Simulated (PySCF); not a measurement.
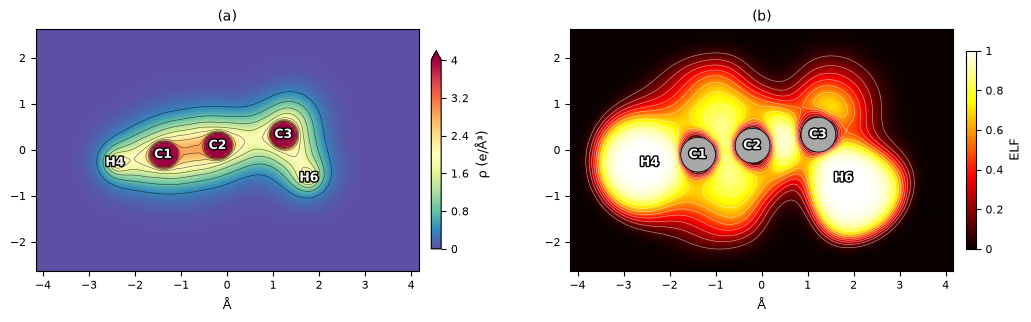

C₃H₄ (SMILES C#CC). (a) electron density; (b) electron localisation function on the plane of atoms C2, C3 and H6. Grey discs cover the atomic cores in the ELF map.

Geometry: PBE0-D3(BJ)/def2-TZVP.

All numbers below come from PBE0/pcSseg-2, SCF density, gas phase, non-relativistic in PySCF.

```xyz
7

C     1.6998    0.0952   -0.0917
C     0.5033    0.0266   -0.0325
C    -0.9418   -0.0595    0.0399
H     2.7608    0.1551   -0.1438
H    -1.3190   -0.8336   -0.6322
H    -1.4032    0.8892   -0.2443
H    -1.2661   -0.3026    1.0543
```

> What does the map show?

The section cuts through C and H sites.
C–C (1.20 Å): ρ at the midpoint is about 2.9 e/Å³; the ELF peaks at about 0.85 between the atoms; a multiple bond.
C–H (1.06 Å): the density is about 2.1 e/Å³ at the midpoint; the ELF climbs to about 1 towards the hydrogen, as it does in any bond to H (an ordinary covalent bond to hydrogen).

The PBE0/pcSseg-2 NMR shielding run behind this (7 atoms in its input) took 5 s of wall time on one thread of AMD EPYC 9R45, with a peak memory of 0.62 GiB. The host was shared with other jobs, which can slow a run.
